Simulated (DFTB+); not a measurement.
# Run report: CH7SSi2, energy and gradient calculation

System: CH7SSi2, multiplicity 2.
Method: GFN2-xTB, R-SCC, dispersion built in (DFTB+ 25.1).

The geometry comes from this level: GFN2-xTB.

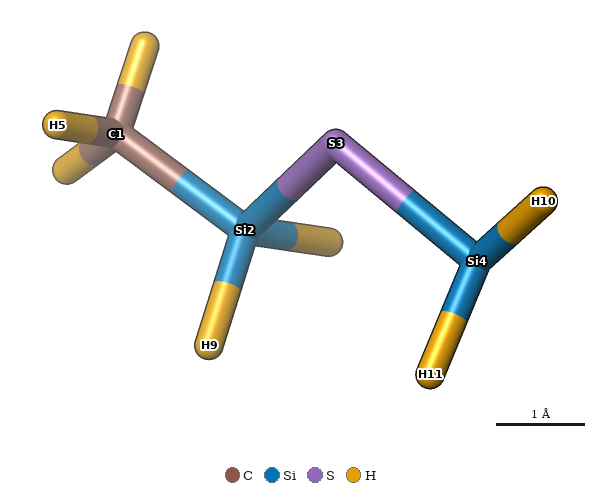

The input geometry (stick view, seen at a tilt; atoms are numbered from 1 in the order of the input). Bond lengths as drawn: C–H 1.09 Å, C–Si 1.89 Å, H–Si 1.45 to 1.46 Å and S–Si 2.15 Å.

Input (dftb_in.hsd)
```
Geometry = GenFormat {
  <<< "start.gen"
}
Hamiltonian = xTB {
  Method = "GFN2-xTB"
  SCCTolerance = 0.001
  Filling = Fermi {
    Temperature [Kelvin] = 300
  }
  SpinPolarisation = Colinear {
    UnpairedElectrons = 1
  }
  SpinConstants {
    ShellResolvedSpin = No
    C = 0.0
    Si = 0.0
    S = 0.0
    H = 0.0
  }
}
Analysis {
  PrintForces = Yes
}
Options {
  WriteResultsTag = Yes
}
ParserOptions {
  ParserVersion = 14
}
```

File start.gen
```
11 C
C Si S H
   1  1     -0.815340      1.979070      0.452190
   2  2     -0.657420      0.205700     -0.175540
   3  3      1.422670     -0.318420      0.022880
   4  2      1.495500     -2.353050     -0.658510
   5  4     -0.528350      2.053490      1.497780
   6  4     -1.837490      2.332580      0.358870
   7  4     -0.174050      2.651320     -0.111080
   8  4     -1.005410      0.066160     -1.587430
   9  4     -1.430640     -0.737600      0.630130
  10  4      2.901970     -2.702730     -0.601960
  11  4      0.628550     -3.176520      0.172660
```

Machine: 1 thread of Intel Xeon (Granite Rapids), 32 GiB of memory available, shared host.

Command:
```bash
dftb+ > output.log
```

What the program printed
```
|  DFTB+ development version (commit: a23bfb2)

Reading input file 'dftb_in.hsd'
Parser version: 14

--------------------------------------------------------------------------------

Processed input in HSD format written to 'dftb_pin.hsd'

Starting initialization...
--------------------------------------------------------------------------------
OpenMP threads:              1
Chosen random seed:          175693357
Current stacksize:           unlimited
Mode:                        Static calculation
Self consistent charges:     Yes
SCC-tolerance:                 0.100000E-02
Max. scc iterations:                    100
Shell resolved Hubbard:      Yes
Spin polarisation:           Yes
Nr. of up electrons:            13.000000
Nr. of down electrons:          12.000000
Periodic boundaries:         No
Electronic solver:           Relatively robust
Mixer:                       Broyden mixer
Mixing parameter:                  0.200000
Nr. of chrg. vec. in memory:            100
Max. SCC-cycles:                        100
tblite library version:      0.3.0
-> parametrization:          GFN2-xTB
-> repulsion:                Yes
-> dispersion:               Yes
-> halogen bonding:          No
-> electrostatics:           Yes
   -> isotropic:             Yes
   -> anisotropic:           Yes
   -> third-order:           Yes
Electronic temperature:              0.950045E-03 H      0.258520E-01 eV
Initial charges:             Set automatically (system chrg:   0.000E+00)
Included shells:             C:  s, p
                            Si:  s, p, d
                             S:  s, p, d
                             H:  s
Spin coupling constants:     C   1(s)-1(s):   0.000000E+00
                             C   1(s)-2(p):   0.000000E+00
                             C   2(p)-1(s):   0.000000E+00
                             C   2(p)-2(p):   0.000000E+00
                             Si  1(s)-1(s):   0.000000E+00
                             Si  1(s)-2(p):   0.000000E+00
                             Si  1(s)-3(d):   0.000000E+00
                             Si  2(p)-1(s):   0.000000E+00
                             Si  2(p)-2(p):   0.000000E+00
                             Si  2(p)-3(d):   0.000000E+00
                             Si  3(d)-1(s):   0.000000E+00
                             Si  3(d)-2(p):   0.000000E+00
                             Si  3(d)-3(d):   0.000000E+00
                             S   1(s)-1(s):   0.000000E+00
                             S   1(s)-2(p):   0.000000E+00
                             S   1(s)-3(d):   0.000000E+00
                             S   2(p)-1(s):   0.000000E+00
                             S   2(p)-2(p):   0.000000E+00
                             S   2(p)-3(d):   0.000000E+00
                             S   3(d)-1(s):   0.000000E+00
                             S   3(d)-2(p):   0.000000E+00
                             S   3(d)-3(d):   0.000000E+00
                             H   1(s)-1(s):   0.000000E+00
Extra options:
                             Mulliken analysis
                             Force calculation
Force type                   original

--------------------------------------------------------------------------------

***  Geometry step: 0

 iSCC Total electronic   Diff electronic      SCC error
    1   -0.12272785E+02    0.00000000E+00    0.13764262E+01
    2   -0.90616983E+01   -0.12272785E+02    0.22555162E+01
    3   -0.12463181E+02    0.32110865E+01    0.50552515E+00
    4   -0.12507196E+02   -0.34014822E+01    0.23061324E+00
    5   -0.12515038E+02   -0.44015864E-01    0.13507438E+00
    6   -0.12514855E+02   -0.78416722E-02    0.99772231E-01
    7   -0.12514907E+02    0.18259500E-03    0.10625876E+00
    8   -0.12514819E+02   -0.51121686E-04    0.29824655E-01
    9   -0.12514869E+02    0.88032537E-04    0.39859247E-01
   10   -0.12514828E+02   -0.50365477E-04    0.26575719E-01
   11   -0.12514730E+02    0.41041830E-04    0.54819385E-02
   12   -0.12514725E+02    0.98340340E-04    0.27685372E-02
   13   -0.12514729E+02    0.47928334E-05    0.16074842E-02
   14   -0.12514744E+02   -0.47244853E-05    0.10308028E-02
   15   -0.12514746E+02   -0.14279055E-04    0.28810428E-03

Total Energy:                      -12.4029134831 H         -337.5004 eV
Extrapolated to 0K:                -12.4029134831 H         -337.5004 eV
Total Mermin free energy:          -12.4029134831 H         -337.5004 eV
Force related energy:              -12.4029134831 H         -337.5004 eV

--------------------------------------------------------------------------------
--------------------------------------------------------------------------------
SCC                                    +       0.01 ( 81.1%)       0.02 ( 84.2%)
--------------------------------------------------------------------------------
Missing                                +       0.00 ( 18.9%)       0.00 ( 15.8%)
Total                                  =       0.02 (100.0%)       0.02 (100.0%)
--------------------------------------------------------------------------------
```

Key numbers

| quantity | value |
| --- | --- |
| outcome | converged |
| Mermin free energy | −12.402913 hartree |
| basis functions | 38 |
| largest force | 0.010 eV/Å |
| dipole moment | 2.41 D |
| peak memory | 0.072 GiB |

Notes

Settings chosen away from the usual ones: scf_conv. These settings are looser than, or depart from, a standard set-up, so the numbers are not reference values for this system. Further notes kept with the run: no spin polarisation.

The DFTB+ run behind this (11 atoms in its input) took 0.06 s on one thread of Intel Xeon 6975P-C (Granite Rapids). The machine was shared with other jobs, which can slow a run.
